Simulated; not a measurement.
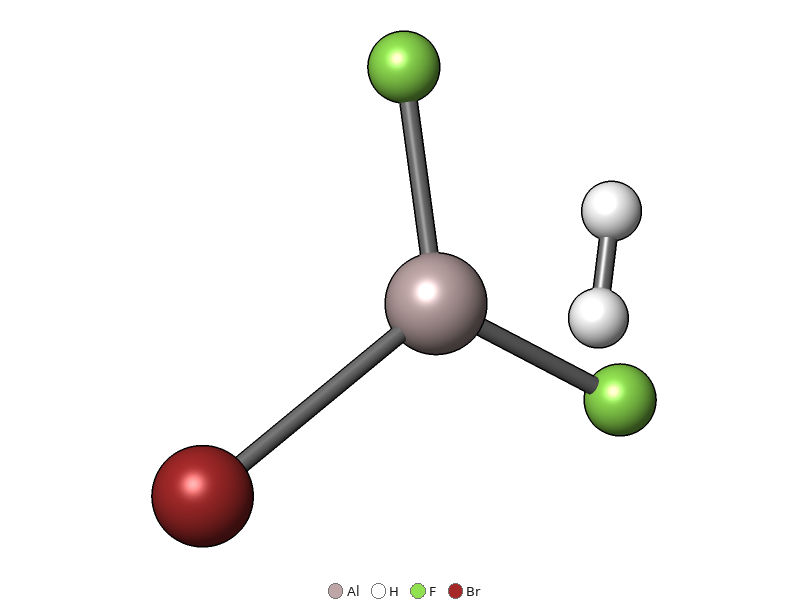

Harmonic vibrations computed with RKS PBE0-D4/def2-TZVP at a stationary point of the same level.

### Is this a minimum or a saddle point?

A minimum: no imaginary frequency, and the lowest mode lies at 26 cm⁻¹.

### How many vibrational modes are there, and where do they lie?

12 modes: 26, 157, 208, 238, 240, 265, 391, 421, 801, 841, 937, 4249 cm⁻¹.

Cost: the PBE0-D4/def2-TZVP vibrational analysis behind this (6 atoms in its input) took 50 s (wall time) on 4 threads (processor not recorded). The program was a development build.
